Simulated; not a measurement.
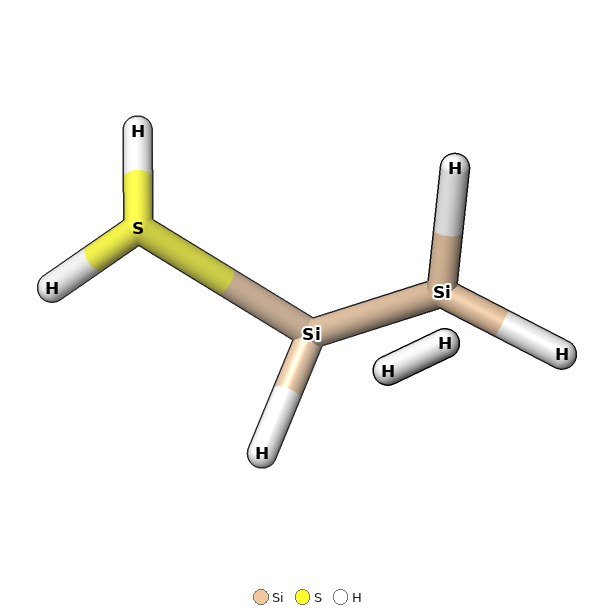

State: charge +1, singlet. The computed structure is the end point of a PBE-D4/def2-SVP optimisation. No frequency run is at hand to confirm it as a minimum. Properties computed with RKS PBE-D4/def2-SVP.

Estimate the dispersion correction.

−21.4 kJ/mol.

Cost: the run behind this (10 atoms in its input) took 34 s of wall time on 2 threads of Arm Neoverse V1. The host was shared with other jobs. The program was a development build.
